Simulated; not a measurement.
CH₅Ga and related structures: several calculations on one system

### Relaxation

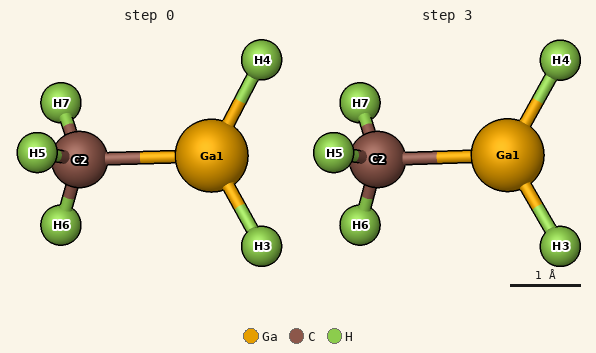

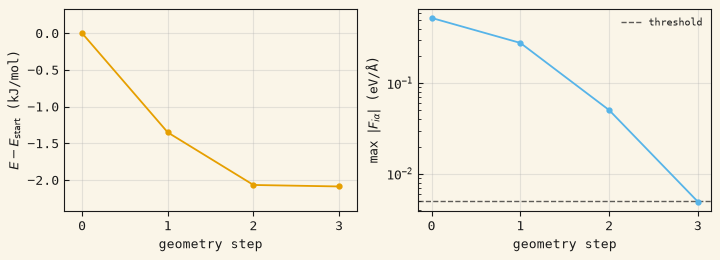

First and last geometry of a relaxation of CH$_{5}$Ga, with the history of the run. A ball-and-stick model, seen at a tilt.

Method: RKS PBE0-D4/def2-TZVP.

Input file:
```yaml
crystal:
  periodic: [false, false, false]
  atoms:
    - {symbol: Ga, position_ang: [-1.109353, 0.282511, -0.034079]}
    - {symbol: C, position_ang: [0.763763, 0.888780, -0.222833]}
    - {symbol: H, position_ang: [-1.933355, -0.131034, -1.310640]}
    - {symbol: H, position_ang: [-1.863337, 0.473420, 1.335059]}
    - {symbol: H, position_ang: [0.771960, 1.955848, -0.466256]}
    - {symbol: H, position_ang: [1.280653, 0.369446, -1.032748]}
    - {symbol: H, position_ang: [1.327821, 0.765194, 0.704167]}
basis:
  gaussian: {orbitals: def2-TZVP}
hamiltonian: {xc: pbe0, dispersion: d4}
relax: {f_tol: 0.005, max_steps: 200}
```

Command:
```bash
dft run in.yaml --threads 4 --pin off --events-out ev --progress --plain --max-ram 9574MiB
```

Q: What do the curves and the structures tell?

A: It converged. Ga1 moves most after the best rigid fit: 0.069 Å. Largest moves by element: Ga 0.069 Å, H 0.032 Å, C 0.006 Å. Near-neighbour distances that change, for instance: Ga1–C2 1.978 → 1.966 Å. Over 3 geometry steps the energy falls by 2.09 kJ/mol. The largest force component goes from 0.53 to 0.0049 eV/Å. Cost: 3.7 s on 4 threads of Arm Neoverse V2, with other jobs on the host.

### Relaxation

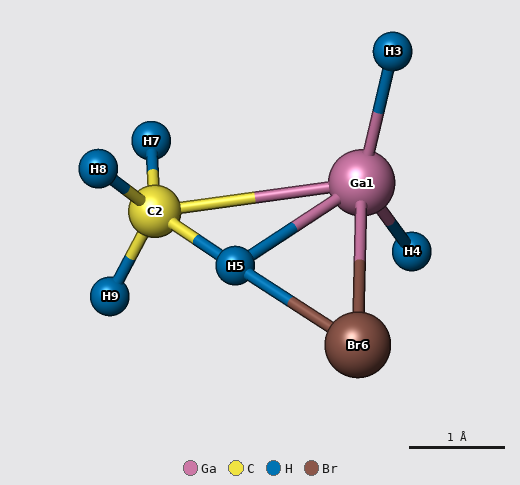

Starting structure of CH6BrGa (started from a transition state, displaced along its imaginary mode). The picture is a ball-and-stick view, seen from a free direction.

These are results of RKS PBE0-D4/def2-TZVP, not measurements.

Input file:
```yaml
crystal:
  periodic: [false, false, false]
  atoms:
    - {symbol: Ga, position_ang: [-1.207222, -0.087475, 0.052673]}
    - {symbol: C, position_ang: [0.912342, 0.474751, -0.132956]}
    - {symbol: H, position_ang: [-1.816250, -0.149519, -1.374464]}
    - {symbol: H, position_ang: [-1.741464, 0.485688, 1.392798]}
    - {symbol: H, position_ang: [0.486387, -0.675416, 0.138252]}
    - {symbol: Br, position_ang: [-0.186080, -2.367870, 0.547254]}
    - {symbol: H, position_ang: [0.514798, 1.499203, -0.352673]}
    - {symbol: H, position_ang: [1.490645, 0.208400, -1.017280]}
    - {symbol: H, position_ang: [1.546844, 0.612239, 0.746396]}
basis:
  gaussian: {orbitals: def2-TZVP}
hamiltonian: {xc: pbe0, dispersion: d4}
relax: {f_tol: 0.005, max_steps: 200}
```

Launched with:
```bash
dft run in.yaml --threads 4 --pin off --events-out ev --progress --plain --max-ram 9574MiB
```

Question: Predict the outcome.

Answer: The atom that moves furthest after the best rigid fit is Br6 (0.97 Å). By element the largest moves are Br 0.97 Å, Ga 0.60 Å, H 0.58 Å, C 0.38 Å. Some distances before and after: H5–Br6 1.867 → 3.143 Å, Ga1–C2 2.201 → 3.107 Å, Ga1–H5 1.795 → 2.630 Å, Ga1–Br6 2.547 → 2.304 Å. Bonds break, among them: Ga1–C2 (2.20 → 3.11 Å), Ga1–H5 (1.79 → 2.63 Å), H5–Br6 (1.87 → 3.14 Å). Bond angles that change, for instance: H5–C2–H7 139.4° → 112.1°, H5–C2–H8 97.5° → 108.5°, H5–C2–H9 98.0° → 108.4°. The energy falls by 1.358 eV in 10 geometry steps. Largest force component: 1.6 eV/Å at the start, 0.0033 eV/Å at the end. The run took 32 s on 4 threads of Arm Neoverse V2, on a shared host.

Step by step:

| step | E − E(0), eV | largest force component, eV/Å |
| --- | --- | --- |
| 0 | 0.0000 | 1.5758 |
| 1 | -0.4352 | 2.0001 |
| 2 | -0.9734 | 0.9737 |
| 3 | -1.2603 | 0.5080 |
| 4 | -1.3336 | 0.2678 |
| 5 | -1.3469 | 0.2938 |
| 6 | -1.3571 | 0.0321 |
| 7 | -1.3576 | 0.0264 |
| 8 | -1.3581 | 0.0361 |
| 9 | -1.3581 | 0.0107 |
| 10 | -1.3582 | 0.0033 |

The structure at the end:

```xyz
9

Ga   -1.6171   -0.5100    0.1550
C     1.2675    0.5984   -0.1671
H    -1.8528   -0.2028   -1.3524
H    -1.7962    0.4182    1.3914
H     1.0115   -0.4307    0.0998
Br   -1.0948   -2.7006    0.6404
H     0.3819    1.2292   -0.2715
H     1.8028    0.5871   -1.1152
H     1.8972    1.0111    0.6196
```

The end point in the same view:

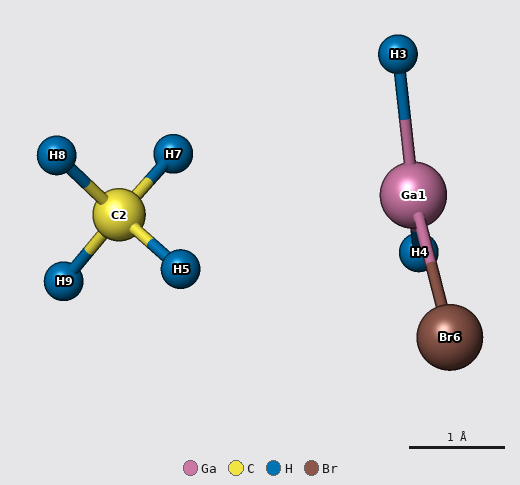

### Reaction

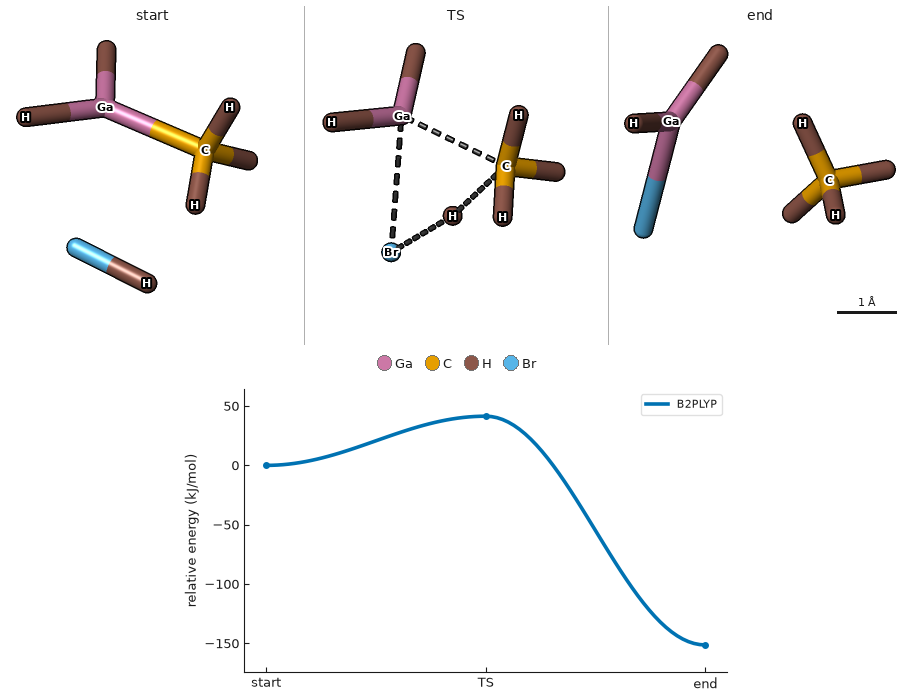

A reaction step of CH6BrGa, with its energy diagram. The picture is a stick view, seen at a tilt. Dashed sticks mark bonds that form or break.

Stationary points at PBE0-D4/def2-TZVP, single-point energies with B2PLYP (def2-TZVPP where no basis is named). The energies are electronic, without zero-point or thermal terms, and both ends are the relaxed geometries reached downhill from the saddle, with any fragments still in contact.

> What happens, and what does it cost?

Counted by bonded pieces, the start holds CH₅Ga + HBr and the end holds CH₄ + GaH₂Br. From the start over the saddle to the end, bonds form: Br–Ga (2.93 → 2.71 → 2.30 Å), C–H (3.12 → 1.62 → 1.09 Å). Bonds break: C–Ga (1.98 → 2.08 → 3.11 Å), Br–H (1.42 → 1.59 → 3.14 Å). The saddle has one imaginary mode, 651i cm⁻¹. The end the start keeps a soft imaginary mode of 39i cm⁻¹, so it isn't quite a minimum. The end the end keeps a soft imaginary mode of 62i cm⁻¹, so it isn't quite a minimum. With B2PLYP the barrier is 41.4 kJ/mol from the start and 192.7 kJ/mol from the end, and the end lies 151.3 kJ/mol below the start. By Pauling bond orders of the changing bonds the saddle lies closer to the start, the higher end, as Hammond's postulate suggests.

### Reaction

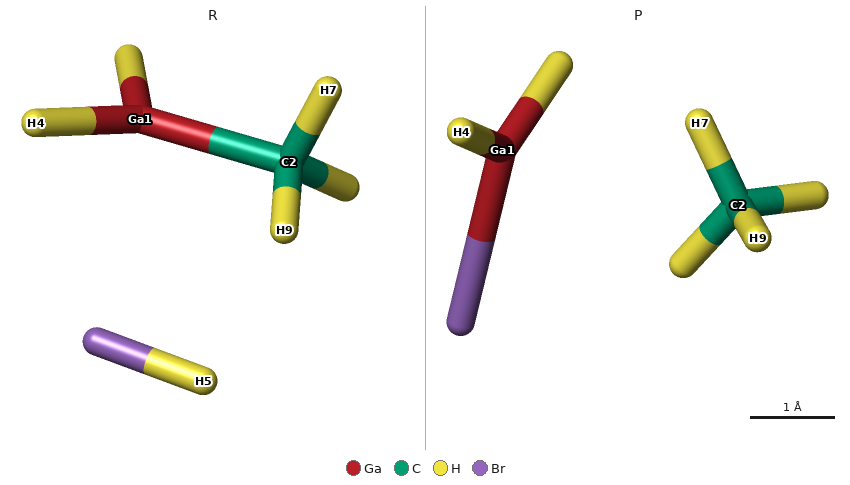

Reactant (R) and product (P) of one elementary step of CH₆BrGa. A stick model, seen from a free direction.

Stationary points at PBE0-D4/def2-TZVP, single-point energies with CCSD(T)/CBS, B97M-V, B2PLYP, BHLYP-D4, SPW92 (LDA), wB97X-V (def2-TZVPP where no basis is named). The energies are electronic, without zero-point or thermal terms, and both ends are the relaxed geometries reached downhill from the saddle, with any fragments still in contact. CCSD(T)/CBS stands for a frozen-core estimate: MP2 correlation extrapolated from def2-TZVPP and def2-QZVPP, CCSD(T) minus MP2 from the smaller set.

R:
```xyz
9

Ga   -1.1084    0.2862   -0.0349
C     0.7669    0.8861   -0.2227
H    -1.9329   -0.1251   -1.3119
H    -1.8626    0.4802    1.3336
H     1.0630   -2.1405    0.4535
Br   -0.3173   -2.4658    0.5762
H     0.7788    1.9531   -0.4665
H     1.2826    0.3647   -1.0320
H     1.3299    0.7610    0.7047
```

P:
```xyz
9

Ga   -1.6179   -0.5075    0.1547
C     1.2684    0.5965   -0.1668
H    -1.8530   -0.1995   -1.3526
H    -1.7956    0.4206    1.3914
H     1.0108   -0.4323    0.0998
Br   -1.0990   -2.6991    0.6395
H     0.3838    1.2287   -0.2711
H     1.8037    0.5846   -1.1149
H     1.8987    1.0080    0.6201
```

> Predict the saddle point between them and the barrier.

Counted by bonded pieces, R holds CH₅Ga + HBr and P holds CH₄ + GaH₂Br. From R over the saddle to P, bonds form: Ga1–Br6 (2.93 → 2.71 → 2.30 Å), C2–H5 (3.12 → 1.62 → 1.09 Å). Bonds break: Ga1–C2 (1.98 → 2.08 → 3.11 Å), H5–Br6 (1.42 → 1.59 → 3.14 Å). The saddle has one imaginary mode, 651i cm⁻¹. The end R keeps a soft imaginary mode of 39i cm⁻¹, so it isn't quite a minimum. The end P keeps a soft imaginary mode of 62i cm⁻¹, so it isn't quite a minimum. With CCSD(T)/CBS the barrier is 41.6 kJ/mol from R and 184.2 kJ/mol from P, and P lies 142.6 kJ/mol below R. By Pauling bond orders of the changing bonds the saddle lies closer to R, the higher end, as Hammond's postulate suggests.

| level | barrier from R (kJ/mol) | barrier from P (kJ/mol) | P less R (kJ/mol) |
| --- | --- | --- | --- |
| CCSD(T)/CBS | 41.6 | 184.2 | −142.6 |
| B97M-V | 39.9 | 189.7 | −149.8 |
| B2PLYP | 41.4 | 192.7 | −151.3 |
| BHLYP-D4 | 51.3 | 208.9 | −157.7 |
| SPW92 (LDA) | −1.8 | 129.0 | −130.8 |
| wB97X-V | 46.2 | 193.4 | −147.2 |

Against CCSD(T)/CBS, B2PLYP comes closest on the barrier from R (−0.2 kJ/mol) and SPW92 (LDA) misses most (−43.4 kJ/mol).

Saddle geometry:

```xyz
9

Ga   -1.1498    0.0498    0.0188
C     0.8569    0.5741   -0.1551
H    -1.8429   -0.1580   -1.3599
H    -1.7706    0.4714    1.3830
H     0.4946   -0.9665    0.2103
Br   -0.1123   -2.4000    0.5547
H     0.6115    1.6223   -0.3803
H     1.4290    0.2083   -1.0094
H     1.4837    0.5986    0.7381
```

The saddle point in the same view, with dashed sticks for the bonds that form or break:

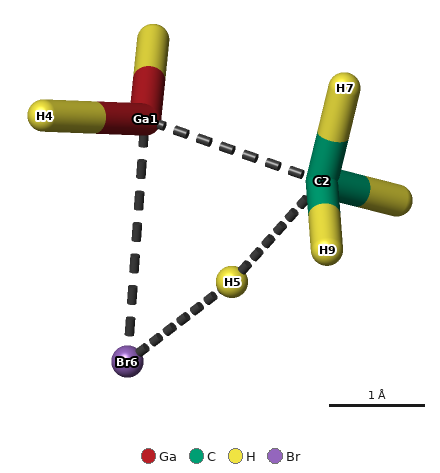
